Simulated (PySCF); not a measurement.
# Os(NH3)4: forces at shaken geometries

How stiff is Os(NH3)4? Its atoms are displaced at random by several amounts. The species was built from a template and needn't be a known compound.

The runs use PySCF 2.14.0; r2SCAN, Os def2-SVP with ECP60, N def2-SVP, H def2-SVP; scalar-relativistic core potentials, no spin–orbit coupling.

3 further runs of the same task are left out: 2 for a known fault of the program, 1 set aside as unsound or not needed. Runs told in other sessions of the task aren't counted.

## 1. The system as given

17 atoms, charge 0, spin multiplicity 1.

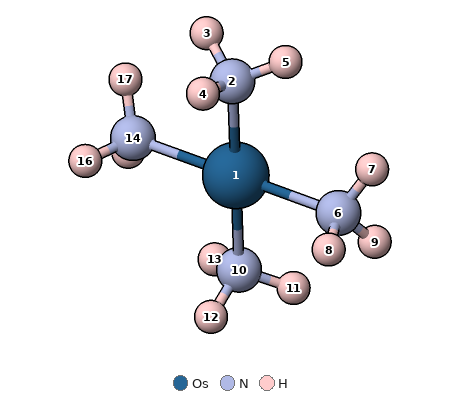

The geometry (osmium blue, nitrogen light blue, hydrogen pink); atoms are numbered from 1 in the order of the file.

Geometry (Å):

```mol
H12N4Os
  3D, bonds by distance, orders not assigned

 17 16  0  0  0  0  0  0  0  0999 V2000
    0.0000   -0.0000    0.0015 Os  0  0
    2.1130    0.0021   -0.0020 N   0  0
    2.5366   -0.8086    0.4785 H   0  0
    2.5030    0.0013   -0.9580 H   0  0
    2.5357    0.8142    0.4770 H   0  0
   -0.0021    2.1130   -0.0020 N   0  0
    0.8086    2.5366    0.4785 H   0  0
   -0.0013    2.5030   -0.9580 H   0  0
   -0.8142    2.5357    0.4770 H   0  0
   -2.1130   -0.0021   -0.0020 N   0  0
   -2.5366    0.8086    0.4785 H   0  0
   -2.5030   -0.0013   -0.9580 H   0  0
   -2.5357   -0.8142    0.4770 H   0  0
    0.0021   -2.1130   -0.0020 N   0  0
   -0.8086   -2.5366    0.4785 H   0  0
    0.0013   -2.5030   -0.9580 H   0  0
    0.8142   -2.5357    0.4770 H   0  0
  1  2  8  0
  1  6  8  0
  1 10  8  0
  1 14  8  0
  2  3  8  0
  2  4  8  0
  2  5  8  0
  6  7  8  0
  6  8  8  0
  6  9  8  0
 10 11  8  0
 10 12  8  0
 10 13  8  0
 14 15  8  0
 14 16  8  0
 14 17  8  0
M  END
```

Formal oxidation states: Os +0. An earlier session relaxed this geometry at r2SCAN, Os def2-SVP with ECP60, N def2-SVP, H def2-SVP (singlet, point group C4v).

Its energy there is -316.606289 Eh.

## 2. Atoms moved at random, σ = 0.15 Å

Contents of run.py (the lines that set the calculation):

```python
mol = gto.M(atom='''
Os    -0.12104    -0.18801     0.10844
N      2.16930    -0.03922    -0.02175
H      2.60956    -0.98182     0.66946
H      2.29991     0.20235    -1.11378
H      2.45734     0.73963     0.38250
N      0.05288     2.10591     0.13796
H      0.63292     2.79717     0.30682
H     -0.10076     2.43729    -1.03594
H     -0.84476     2.67859     0.44430
N     -2.17439    -0.04233     0.11653
H     -2.35070     0.71505     0.52171
H     -2.40747    -0.20078    -0.97564
H     -2.26505    -0.80738     0.68765
N     -0.10582    -2.13167    -0.29066
H     -0.84276    -2.39266     0.41840
H      0.11709    -2.36974    -0.94026
H      0.87377    -2.52237     0.56757''',
    basis={'Os': 'def2-SVP', 'N': 'def2-SVP', 'H': 'def2-SVP'},
    ecp={'Os': 'def2-SVP'},
    charge=0, spin=0)
mf = dft.RKS(mol, xc='R2SCAN')
mf.grids.atom_grid = (50, 194)
mf = mf.density_fit()  # fitting sets: Os def2-universal-JKFIT, N def2-universal-JKFIT, H def2-universal-JKFIT
mf.conv_tol = 1e-08; mf.max_cycle = 55
mf.kernel(dm0)  # dm0: the density of the relaxed state
```

Started as:

```
OMP_NUM_THREADS=4 python run.py
```

The log of the run:

```text
init E= -315.996387237954
  HOMO = -0.197151060849019  LUMO = -0.174919904836564  gap/eV = 0.60494
cycle= 1 E= -315.975608308576  delta_E= 0.0208  |g|= 0.951  |ddm|= 3.05
  HOMO = -0.071507432880118  LUMO = -0.0373514008645817  gap/eV = 0.92943
cycle= 2 E= -314.720117429218  delta_E= 1.26  |g|= 2.46  |ddm|= 3.73
  HOMO = -0.0109025532537155  LUMO = 0.00968370339699121  gap/eV = 0.56018
cycle= 3 E= -316.144056143721  delta_E= -1.42  |g|= 0.551  |ddm|= 3.41
  HOMO = -0.095497762992432  LUMO = -0.0228315933517198  gap/eV = 1.97735
cycle= 4 E= -316.16620908334  delta_E= -0.0222  |g|= 0.542  |ddm|= 2.28
  HOMO = -0.0478223229831916  LUMO = -0.00704573076807158  gap/eV = 1.10959
cycle= 5 E= -316.240171479291  delta_E= -0.074  |g|= 0.164  |ddm|=  1.3
  HOMO = -0.0544724454743876  LUMO = -0.00631181347781045  gap/eV = 1.31052
cycle= 6 E= -316.248260524621  delta_E= -0.00809  |g|= 0.0634  |ddm|= 0.436
  HOMO = -0.0518788714914083  LUMO = -0.0065805456058639  gap/eV = 1.23263
cycle= 7 E= -316.249292644668  delta_E= -0.00103  |g|= 0.0222  |ddm|= 0.145
  HOMO = -0.0525096205197065  LUMO = -0.00702386854640554  gap/eV = 1.23773
cycle= 8 E= -316.249399904912  delta_E= -0.000107  |g|= 0.00634  |ddm|= 0.0428
  HOMO = -0.0527327768839332  LUMO = -0.0073632870795531  gap/eV = 1.23457
cycle= 9 E= -316.249409693581  delta_E= -9.79e-06  |g|= 0.00228  |ddm|= 0.0145
  HOMO = -0.0527224193864846  LUMO = -0.00736344184526952  gap/eV = 1.23428
cycle= 10 E= -316.249410943252  delta_E= -1.25e-06  |g|= 0.000695  |ddm|= 0.00443
  HOMO = -0.0527434473832129  LUMO = -0.00736878046383199  gap/eV = 1.23471
cycle= 11 E= -316.249411043982  delta_E= -1.01e-07  |g|= 0.000243  |ddm|= 0.00127
  HOMO = -0.0527523591130224  LUMO = -0.00737406154668609  gap/eV = 1.23481
cycle= 12 E= -316.249411056569  delta_E= -1.26e-08  |g|= 9.63e-05  |ddm|= 0.000385
  HOMO = -0.052753472671552  LUMO = -0.00737508014607527  gap/eV = 1.23481
cycle= 13 E= -316.249411058873  delta_E= -2.3e-09  |g|= 1.49e-05  |ddm|= 0.000172
  HOMO = -0.052750550908838  LUMO = -0.00737440863283087  gap/eV = 1.23475
Extra cycle  E= -316.249411058457  delta_E= 4.15e-10  |g|= 4.21e-05  |ddm|= 0.000121
converged SCF energy = -316.249411058457
```

It took 10 s on 4 threads of Arm Neoverse V2, shared host.

It gives: E = -316.249411 Eh (+9.711 eV from the relaxed state), HOMO -1.44 eV, LUMO -0.20 eV, Mulliken charge on Os1 -0.81 e, largest force component 37.628 eV/Å. 

```tsv
atom	Fx	Fy	Fz (eV/Å)
Os1	3.247	3.169	-1.460
N2	-2.295	-6.662	-2.586
H3	-0.918	2.797	-3.078
H4	0.205	-1.742	2.687
H5	1.773	4.769	3.129
N6	-7.619	-1.996	-4.875
H7	5.140	4.285	1.881
H8	0.553	-1.596	3.462
H9	1.352	-1.459	-0.208
N10	2.213	-7.194	-8.888
H11	-2.674	8.766	4.136
H12	0.024	0.720	3.041
H13	-1.190	-2.624	1.914
N14	-9.032	12.210	37.628
H15	0.608	-0.870	-2.013
H16	10.172	-12.844	-32.717
H17	-1.558	0.271	-2.053
```

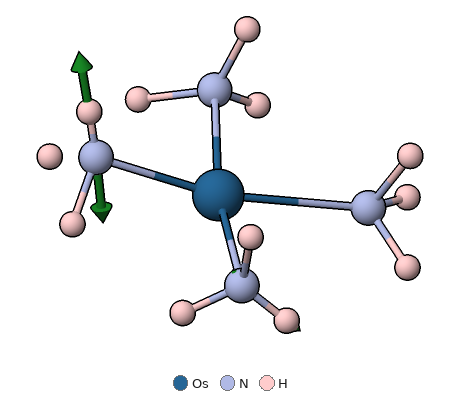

Forces as arrows, the longest for the largest force.

## 3. Atoms moved at random, σ = 0.06 Å

Contents of run.py (the lines that set the calculation):

```python
mol = gto.M(atom='''
Os     0.03107    -0.07138     0.05653
N      2.02625     0.02438     0.01922
H      2.54869    -0.88741     0.46588
H      2.51169    -0.14773    -1.00926
H      2.53431     0.79688     0.47821
N     -0.00403     2.23316    -0.00533
H      0.86550     2.58709     0.60081
H     -0.01139     2.54127    -0.83247
H     -0.79495     2.49399     0.50359
N     -2.15031    -0.02733    -0.08831
H     -2.59595     0.77229     0.46935
H     -2.43414    -0.04119    -0.99675
H     -2.49739    -0.78490     0.46041
N     -0.00731    -2.07114     0.05429
H     -0.80090    -2.49862     0.38161
H      0.04457    -2.48628    -1.01348
H      0.73430    -2.43308     0.43902''',
    basis={'Os': 'def2-SVP', 'N': 'def2-SVP', 'H': 'def2-SVP'},
    ecp={'Os': 'def2-SVP'},
    charge=0, spin=0)
mf = dft.RKS(mol, xc='R2SCAN')
mf.grids.atom_grid = (50, 194)
mf = mf.density_fit()  # fitting sets: Os def2-universal-JKFIT, N def2-universal-JKFIT, H def2-universal-JKFIT
mf.conv_tol = 1e-08; mf.max_cycle = 55
mf.kernel(dm0)  # dm0: the density of the relaxed state
```

Started as:

```
OMP_NUM_THREADS=4 python run.py
```

The log of the run:

```text
init E= -316.529352189554
  HOMO = -0.0526693885176173  LUMO = -0.00868277980344523  gap/eV = 1.19694
cycle= 1 E= -316.491443876985  delta_E= 0.0379  |g|= 0.272  |ddm|= 1.42
  HOMO = -0.0769992261753279  LUMO = 0.0112164110939865  gap/eV = 2.40047
cycle= 2 E= -316.395655511863  delta_E= 0.0958  |g|= 0.68  |ddm|= 1.76
  HOMO = -0.0236497308268145  LUMO = 0.0316093013525618  gap/eV = 1.50367
cycle= 3 E= -316.506131779639  delta_E= -0.11  |g|= 0.184  |ddm|= 1.47
  HOMO = -0.0447390819329811  LUMO = 0.0216110737911119  gap/eV = 1.80548
cycle= 4 E= -316.513000515718  delta_E= -0.00687  |g|= 0.103  |ddm|= 0.636
  HOMO = -0.0375584694816735  LUMO = 0.0223848786424785  gap/eV = 1.63114
cycle= 5 E= -316.515837104958  delta_E= -0.00284  |g|= 0.0139  |ddm|= 0.244
  HOMO = -0.037956679859243  LUMO = 0.0224614422559419  gap/eV = 1.64406
cycle= 6 E= -316.51588278701  delta_E= -4.57e-05  |g|= 0.00455  |ddm|= 0.029
  HOMO = -0.0378648120244922  LUMO = 0.0225139346182175  gap/eV = 1.64299
cycle= 7 E= -316.515886663691  delta_E= -3.88e-06  |g|= 0.00152  |ddm|= 0.00886
  HOMO = -0.0379263792849249  LUMO = 0.0224874112562983  gap/eV = 1.64394
cycle= 8 E= -316.515887209753  delta_E= -5.46e-07  |g|= 0.000385  |ddm|= 0.00305
  HOMO = -0.0379488953041319  LUMO = 0.0224721341112115  gap/eV = 1.64414
cycle= 9 E= -316.515887243557  delta_E= -3.38e-08  |g|= 0.000155  |ddm|= 0.000906
  HOMO = -0.0379455591852805  LUMO = 0.022473451813859  gap/eV = 1.64409
cycle= 10 E= -316.515887248943  delta_E= -5.39e-09  |g|= 4.35e-05  |ddm|= 0.000294
  HOMO = -0.0379463217031357  LUMO = 0.0224733449815062  gap/eV = 1.64410
Extra cycle  E= -316.515887248003  delta_E= 9.41e-10  |g|= 7.63e-05  |ddm|= 0.000187
converged SCF energy = -316.515887248003
```

It took 9 s on 4 threads of Arm Neoverse V2, shared host.

It gives: E = -316.515887 Eh (+2.460 eV from the relaxed state), HOMO -1.03 eV, LUMO 0.61 eV, Mulliken charge on Os1 -0.86 e, largest force component 9.894 eV/Å. 

```tsv
atom	Fx	Fy	Fz (eV/Å)
Os1	-1.275	2.831	-0.690
N2	2.646	-3.731	-1.290
H3	-0.896	1.921	-0.336
H4	-1.135	1.075	1.991
H5	0.104	0.128	-0.137
N6	4.024	-4.319	9.894
H7	-2.261	-0.693	-1.877
H8	0.148	3.520	-8.906
H9	-1.798	0.701	1.053
N10	1.462	1.939	4.934
H11	0.684	-0.736	-1.276
H12	-1.447	-0.090	-3.560
H13	-0.593	-1.419	0.140
N14	-2.466	2.775	-6.905
H15	-2.801	-1.619	1.630
H16	-0.079	0.814	1.943
H17	5.682	-3.098	3.391
```

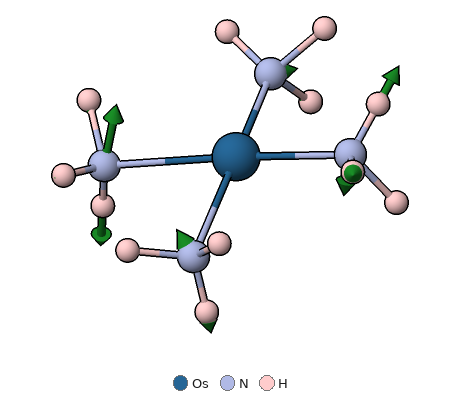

Forces as arrows, the longest for the largest force.

## 4. Atoms moved at random, σ = 0.06 Å

Contents of run.py (the lines that set the calculation):

```python
mol = gto.M(atom='''
Os    -0.00788    -0.00310     0.02207
N      2.17639    -0.02443    -0.03304
H      2.55663    -0.80411     0.39717
H      2.43718     0.08128    -1.05032
H      2.49092     0.89863     0.41579
N     -0.06986     2.02527    -0.09270
H      0.77468     2.56624     0.59213
H      0.05462     2.46089    -0.97681
H     -0.74641     2.61785     0.46328
N     -2.08681     0.00526    -0.03494
H     -2.51121     0.80994     0.43430
H     -2.39643    -0.00798    -0.92210
H     -2.45414    -0.83246     0.57228
N     -0.10697    -2.04830     0.11739
H     -0.81460    -2.58597     0.51279
H     -0.08705    -2.58020    -0.90178
H      0.79094    -2.57881     0.46780''',
    basis={'Os': 'def2-SVP', 'N': 'def2-SVP', 'H': 'def2-SVP'},
    ecp={'Os': 'def2-SVP'},
    charge=0, spin=0)
mf = dft.RKS(mol, xc='R2SCAN')
mf.grids.atom_grid = (50, 194)
mf = mf.density_fit()  # fitting sets: Os def2-universal-JKFIT, N def2-universal-JKFIT, H def2-universal-JKFIT
mf.conv_tol = 1e-08; mf.max_cycle = 55
mf.kernel(dm0)  # dm0: the density of the relaxed state
```

Started as:

```
OMP_NUM_THREADS=4 python run.py
```

The log of the run:

```text
init E= -316.451262677276
  HOMO = -0.0777732526885244  LUMO = -0.0388349333159557  gap/eV = 1.05957
cycle= 1 E= -316.518841686044  delta_E= -0.0676  |g|= 0.294  |ddm|= 1.35
  HOMO = -0.0844699775066297  LUMO = 0.00877707896477098  gap/eV = 2.53738
cycle= 2 E= -316.408441955039  delta_E= 0.11  |g|= 0.723  |ddm|= 1.75
  HOMO = -0.0199891989898183  LUMO = 0.0266738298642147  gap/eV = 1.26977
cycle= 3 E= -316.530222257711  delta_E= -0.122  |g|= 0.234  |ddm|= 1.72
  HOMO = -0.0436819663793476  LUMO = 0.0156741455852539  gap/eV = 1.61516
cycle= 4 E= -316.543493108092  delta_E= -0.0133  |g|= 0.0843  |ddm|= 0.724
  HOMO = -0.0386847706327711  LUMO = 0.0162771847900397  gap/eV = 1.49559
cycle= 5 E= -316.545400107043  delta_E= -0.00191  |g|= 0.018  |ddm|= 0.196
  HOMO = -0.0387918763975221  LUMO = 0.0161863835148755  gap/eV = 1.49603
cycle= 6 E= -316.545462671845  delta_E= -6.26e-05  |g|= 0.00691  |ddm|= 0.0221
  HOMO = -0.0389704290659758  LUMO = 0.0161443353371644  gap/eV = 1.49975
cycle= 7 E= -316.545472548495  delta_E= -9.88e-06  |g|= 0.00223  |ddm|= 0.00986
  HOMO = -0.0390018333306765  LUMO = 0.0160742240068179  gap/eV = 1.49870
cycle= 8 E= -316.545473846583  delta_E= -1.3e-06  |g|= 0.000496  |ddm|= 0.005
  HOMO = -0.0390402519093802  LUMO = 0.0160595111209889  gap/eV = 1.49934
cycle= 9 E= -316.545473906431  delta_E= -5.98e-08  |g|= 0.000155  |ddm|= 0.00116
  HOMO = -0.0390425949138446  LUMO = 0.0160587335653811  gap/eV = 1.49938
cycle= 10 E= -316.545473910793  delta_E= -4.36e-09  |g|= 7.59e-05  |ddm|= 0.000319
  HOMO = -0.0390272786060127  LUMO = 0.0160617774972613  gap/eV = 1.49905
Extra cycle  E= -316.545473901628  delta_E= 9.16e-09  |g|= 0.0002  |ddm|= 0.000543
converged SCF energy = -316.545473901628
```

Run time: 9.1 s. Hardware: 4 threads of Arm Neoverse V2, shared host.

It gives: E = -316.545474 Eh (+1.655 eV from the relaxed state), HOMO -1.06 eV, LUMO 0.44 eV, Mulliken charge on Os1 -0.79 e, largest force component 6.160 eV/Å. 

```tsv
atom	Fx	Fy	Fz (eV/Å)
Os1	-0.231	0.002	-0.222
N2	-1.676	4.459	-1.894
H3	1.516	-2.015	1.205
H4	-0.089	-0.599	1.104
H5	-0.164	-1.689	-0.272
N6	2.180	1.619	4.354
H7	-1.112	-1.285	-1.928
H8	0.108	0.874	-1.499
H9	-0.550	-0.776	-0.902
N10	1.088	-1.433	6.160
H11	-0.112	0.376	0.103
H12	-1.806	-0.478	-4.475
H13	0.377	1.480	-1.581
N14	4.433	-1.807	-3.561
H15	-2.281	-1.152	1.667
H16	-0.204	1.409	1.740
H17	-1.477	1.013	0.000
```

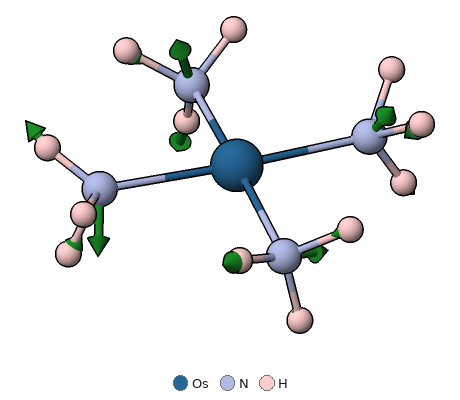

Forces as arrows, the longest for the largest force.

## 5. Results

| σ (Å) | energy rise (eV) | harmonic estimate −½ F·u (eV) | largest force component (eV/Å) |
| --- | --- | --- | --- |
| 0.15 | 9.711 | 9.524 | 37.63 |
| 0.06 | 2.460 | 2.536 | 9.89 |
| 0.06 | 1.655 | 1.546 | 6.16 |

Every displacement raises the energy. For a harmonic well the rise equals −½ F·u; the two differ by at most 7 % here (a move with σ = 0.06 Å), from anharmonicity, the grid and the small forces left at the relaxed point. The largest moves cost over 1 eV, far outside the harmonic range, so agreement there can come from errors that cancel between squeezed and stretched bonds. The bases are small and lack diffuse functions. Spin–orbit coupling is left out.
